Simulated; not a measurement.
# PtS₂: 6 runs along one coordinate

System: PtS₂ (slab, 3 atoms in the cell).
Method: DFT PBE+D3(BJ), scalar-relativistic, plane waves, PAW, PAW set soft_1, no spin polarisation.

The 6 runs differ only in the geometry, by a strain of the cell at fixed fractional positions. Against run 4, the strain is εxx = η and εyy = η.

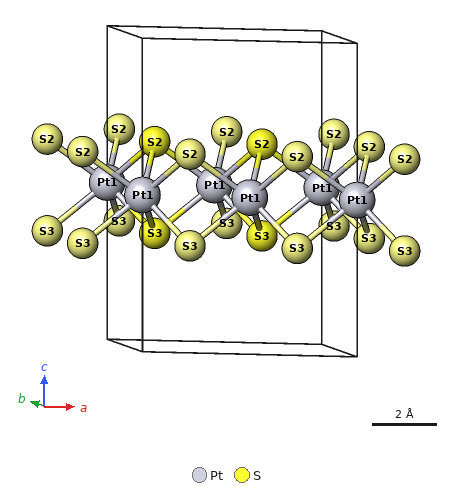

Figure 1. The structure of run 4 (ball-and-stick view of the 2 × 1 repeat of the cell, with the vacuum cut short, seen slightly off an axis; neighbours outside the cell are drawn fainter; atoms are numbered from 1 in the order of the input). An atom can appear more than once, as a periodic image.

### Input of run 4
```yaml
crystal:
  lattice:
    - [3.428, 0.0, 0.0]
    - [-1.714, 2.9687350842, 0.0]
    - [0.0, 0.0, 32.0]
  atoms:
    - { symbol: Pt, position: [0.0, 0.0, 0.5] }
    - { symbol: S, position: [0.3333333333, 0.6666666667, 0.54525] }
    - { symbol: S, position: [0.3333333333, 0.6666666667, 0.45475] }
  periodic: [true, true, false]
basis:
  ecutwfc: 420
kpoints:
  mp_grid: { grid: [15, 15, 1] }
hamiltonian:
  xc: pbe
  pseudopotentials: { kind: paw, paw: { folder: soft_1 } }
  dispersion: d3bj
scf:
  occupations: { method: gaussian, width: 0.1 }
output:
  forces: true
  stress: true
  eigenvalues: true
```

Command:
```bash
dft run input.yaml --threads 1 --pin off --max-ram 3072MiB --backend cpu --events-out ev --progress --plain --runs-dir out
```

Lattice vectors (Å) and fractional positions of run 4:
```
   3.428000    0.000000    0.000000
  -1.714000    2.968735    0.000000
   0.000000    0.000000   32.000000
Pt  0.000000  0.000000  0.500000
S   0.333333  0.666667  0.545250
S   0.333333  0.666667  0.454750
```

Run 2 differs from it as follows:
```diff
-    - [3.428, 0.0, 0.0]
-    - [-1.714, 2.9687350842, 0.0]
+    - [3.314, 0.0, 0.0]
+    - [-1.657, 2.8700081882, 0.0]
```

### Results, with one run withheld

| run | strain parameter η (%) | free energy per atom, from the lowest run given (meV) |
| --- | --- | --- |
| 1 | −4.9883 | 63.92 |
| 2 | −3.3256 | ? |
| 3 | −1.6628 | 1.01 |
| 4 | 0.0000 | 0.00 |
| 5 | 1.6919 | 16.26 |
| 6 | 3.3547 | 46.94 |

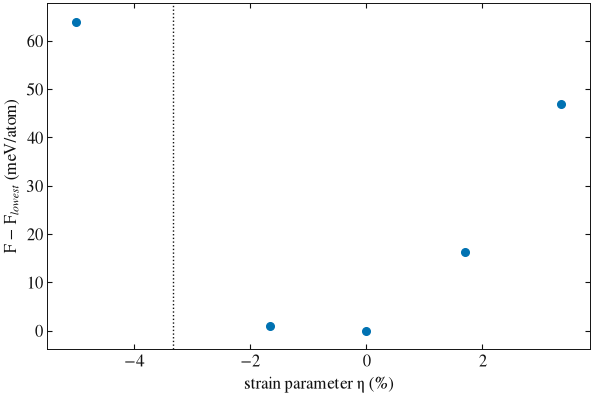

Figure 2. Free energy per atom of the runs given; the dotted line marks run 2.

Estimate the energy of run 2 from the others.

A cubic polynomial in the coordinate, fitted to the 5 runs given, misses them by at most 0.04 meV per atom. With x = η + 0.3209, it reads F = −1.2281 + 2.7132 x + 3.1549 x² − 0.08931 x³ (meV per atom). At run 2 it gives 21.53 meV per atom, and the run itself gives 21.39. The fit has its minimum at η = −0.7433 %.

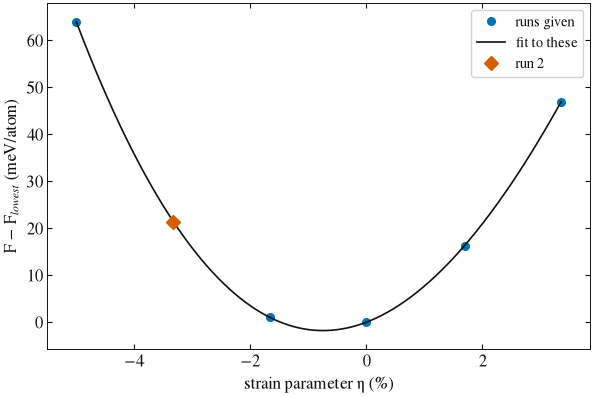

Figure 3. The fit and the withheld run.

### Output, shortened to warnings, some set-up lines, iterations and results (run 2)
```
Basis set: ecut = 420 eV, 6035 PW (Γ), exchange–correlation on 48×48×432 points (8 copies of the dense FFT grid, shifted against one another)
Symmetry: 12 space group operations
k-points: 27 of 225 (time reversal used)
Initial density: superposition of atomic densities (neutral atoms: chi_scale 0, normalization atom)
[...]
SCF iter   1: F=—  HF=-14329.951639 eV  |F-HF|=—  |Δ(HF+E_count)|=         —  Δρ=3.87e-2  dr2=6.08e0  ethr=3.10e-3  ⟨swp⟩=17.4  Hψ=5395  notcnv=0
SCF iter   2: F=—  HF=-14329.169794 eV  |F-HF|=—  |Δ(HF+E_count)|=   7.82e-1  Δρ=1.51e-2  dr2=1.04e0  ethr=3.10e-3  ⟨swp⟩=3.9  Hψ=1468  notcnv=0
SCF iter   3: F=—  HF=-14329.013430 eV  |F-HF|=—  |Δ(HF+E_count)|=   1.56e-1  Δρ=9.35e-3  dr2=3.47e-1  ethr=3.10e-3  ⟨swp⟩=4.3  Hψ=1603  notcnv=0
SCF iter   4: F=—  HF=-14328.921056 eV  |F-HF|=—  |Δ(HF+E_count)|=   9.24e-2  Δρ=1.39e-3  dr2=1.46e-2  ethr=1.16e-3  ⟨swp⟩=3.7  Hψ=1323  notcnv=0  defer=1
SCF iter   5: F=—  HF=-14328.918788 eV  |F-HF|=—  |Δ(HF+E_count)|=   2.27e-3  Δρ=3.92e-4  dr2=2.00e-4  ethr=4.86e-5  ⟨swp⟩=3.7  Hψ=1322  notcnv=0  defer=1
SCF iter   6: F=—  HF=-14328.918986 eV  |F-HF|=—  |Δ(HF+E_count)|=   1.98e-4  Δρ=4.96e-5  dr2=7.09e-6  ethr=6.66e-7  ⟨swp⟩=3.6  Hψ=1284  notcnv=0  defer=1
SCF iter   7: F=—  HF=-14328.918982 eV  |F-HF|=—  |Δ(HF+E_count)|=   4.28e-6  Δρ=1.29e-5  dr2=5.21e-7  ethr=2.36e-8  ⟨swp⟩=3.4  Hψ=1149  notcnv=0  defer=1
SCF iter   8: F=-14328.918983 eV  HF=-14328.918983 eV  |F-HF|=4.38e-8  |Δ(HF+E_count)|=   1.23e-6  Δρ=2.32e-6  dr2=1.71e-8  ethr=3.33e-10  ⟨swp⟩=17.7  Hψ=4207  notcnv=0
SCF 1 converged in 8 iterations: F = -14328.918983 eV  dr2 = 1.71e-8
SCF converged after 8 iterations
Free energy (F): -14328.918983 eV
Harris-Foulkes:  -14328.918983 eV  (|F-HF|=4.38e-8)
Internal energy: -14328.910865 eV  (E = F + TS)
E sigma→0 (E₀):  -14328.914924 eV
Entropy (-TS):   -0.008118 eV (-2.706 meV/atom)
Fermi energy:    -5.154410 eV
--- Per-component energies (eV) ---
  E_band       = -804.879885
  E_kinetic    = 807.410377
  E_local      = -60578.984239  (includes V_loc(G=0)·N_el)
  E_nonlocal   = 273.636481
  E_hartree    = 29732.802291
  E_xc         = -408.993067
  E_vxc        = -435.341499  (∫ρ·V_xc dr)
  E_paw        = -10701.094312  (= ΣΔE_a)
  E_vpaw       = -337.221272  (= ΣTr[D̂ρ^β])
  E_aug_tail   = 0.001137  (compensation charges beyond the density's cutoff)
  E_ewald      = 26547.220684
  E_disp       = -0.910217  (pairwise vdW)
  E_smearing   = -0.008118  (= −TS)
  E_closure    = 0.000000  (closes the sum)
  Σ components = -14328.918983   (vs F -14328.918983, Δ=0.00e0)
--- Forces (eV/Å), atoms counted from 1 ---
  atom   1  Pt     0.00000000     0.00000000     0.00000000
  atom   2  S     -0.00000000     0.00000000     0.51106126
  atom   3  S      0.00000000     0.00000000    -0.51106126
  max |Σ_I F_I| component: 2.41e-16 eV/Å
--- 2D stress c σ (N/m, compression-positive) ---
        4.549612       0.000000       0.000000
        0.000000       4.549612       0.000000
        0.000000       0.000000       0.000000
  P = ½ c Tr σ = 4.5496 N/m
```

Notes: Spin–orbit coupling is left out, which matters for Pt.

Time and hardware: 6 timed runs behind this (PBE+D3(BJ) single point; inputs of 3 atoms) needed 8.6 to 15 s of wall time each (median 11 s), on one thread of Intel Xeon 6975P-C (Granite Rapids). The hosts were shared with other jobs. The program was a development build.
